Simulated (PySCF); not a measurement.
# Run report: SiH, single-point calculation

System: SiH, multiplicity 2.
Method: CCSDT/def2-TZVPPD, UHF (PySCF 2.14.0).

The geometry comes from this level: GFN2-xTB.

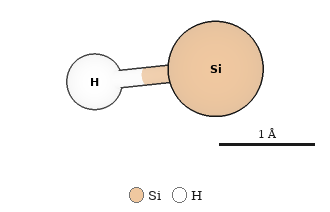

*The structure as given in the input (ball-and-stick view, seen at a tilt).*

Bond lengths as drawn: H–Si 1.52 Å.

### Results in brief

```json
{"quantity": "outcome", "value": "converged"}
{"quantity": "total energy", "value": "−289.543449 hartree"}
{"quantity": "SCF energy", "value": "−289.434407 hartree"}
{"quantity": "correlation energy", "value": "−0.109043 hartree"}
{"quantity": "basis functions", "value": "65"}
{"quantity": "T1 diagnostic", "value": "0.020"}
{"quantity": "⟨S²⟩", "value": "0.773"}
{"quantity": "hardware", "value": "1 thread of Arm Neoverse V2, 24 GiB of memory available, shared host"}
{"quantity": "wall time", "value": "2 min"}
{"quantity": "peak memory", "value": "1.4 GiB"}
```

### Input (calc.py)
```python
from pyscf import gto, scf, cc

system = gto.Mole()
system.atom = '''
Si     0.000000     0.000000     0.000000
H      0.000000     0.000000     2.865883
'''
system.verbose = 3
system.basis = 'def2-tzvppd'
system.unit = 'bohr'
system.max_memory = 1860
system.spin = 1
system.build()

mf = scf.UHF(system)
mf.conv_tol = 1e-10
mf.kernel()
if not mf.converged:
    mf = mf.newton().run(mf.mo_coeff, mf.mo_occ)

mycc = cc.CCSDT(mf, frozen=5)
mycc.kernel()
e_tot = mycc.e_tot
print('E(%s) = %.9f' % ('CCSDT', e_tot))
```

Launched with:
```bash
OMP_NUM_THREADS=1 python calc.py
```

### What the program printed
```
WARN: HOMO -0.0641451120390392 >= LUMO -0.0641451120390392

converged SCF energy = -289.434406619417  <S^2> = 0.77348634  2S+1 = 2.02335
_make_eris_incore_UCCSDT

WARN: A large `blksize_v_aaa` is being used, which may cause large memory consumption
      for storing contraction intermediates. If memory is sufficient, consider using
      `pyscf.cc.uccsdt_highm.UCCSDT` instead.

WARN: A large `blksize_v_aab` is being used, which may cause large memory consumption
      for storing contraction intermediates. If memory is sufficient, consider using
      `pyscf.cc.uccsdt_highm.UCCSDT` instead.

UCCSDT converged
E(UCCSDT) = -289.5434493030278   E_corr = -0.1090426836103454
E_corr(same-spin) = -0.0117492208797115
E_corr(oppo-spin) = -0.0972934627306339
E(CCSDT) = -289.543449303
```
